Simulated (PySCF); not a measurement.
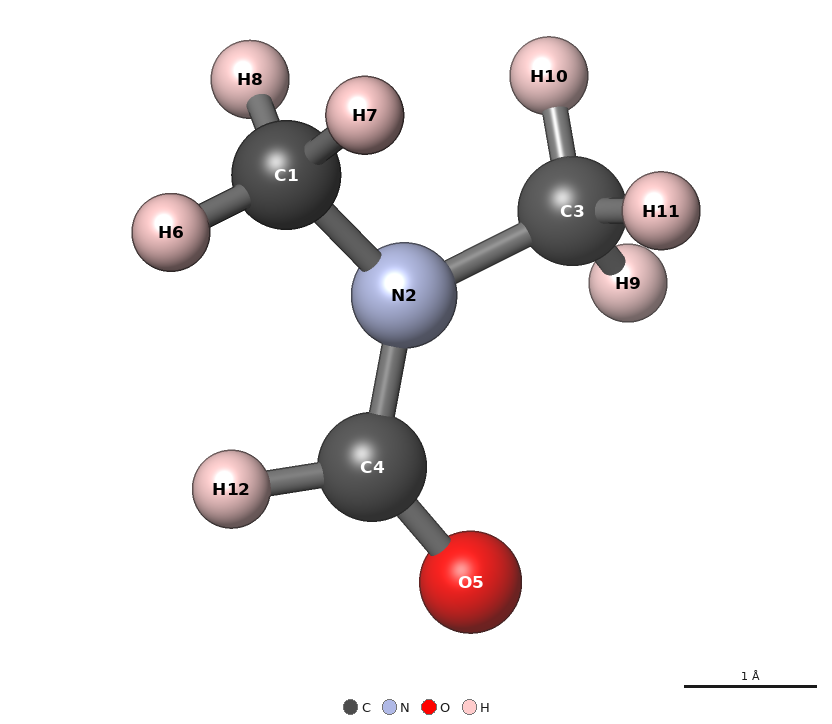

Geometry: a frame of a GFN2-xTB molecular-dynamics simulation, not a minimum.

Question: What is the geometry at C4?

Answer: C4 has 3 neighbours (N2 at 1.33, O5 at 1.23, H12 at 1.11 Å); the arrangement is trigonal planar.

Question: Describe the coordination of atom 1.

Answer: C1 has 4 neighbours (N2 at 1.41, H6 at 1.09, H7 at 1.09, H8 at 1.11 Å); the arrangement is tetrahedral.

Question: Describe the coordination of atom 3.

Answer: C3 has 4 neighbours (N2 at 1.47, H9 at 1.07, H10 at 1.09, H11 at 1.10 Å); the arrangement is tetrahedral.

Question: How are the neighbours of atom 2 arranged?

Answer: N2 has 3 neighbours (C1 at 1.41, C3 at 1.47, C4 at 1.33 Å); the arrangement is trigonal planar.

Question: What is the dihedral angle C3–N2–C4–O5?

Answer: 4° in size, that is syn (eclipsed).

Timing: the PBE0/pcSseg-1 NMR shielding run behind this (12 atoms in its input) took 26 s of wall time on one thread (processor not recorded).
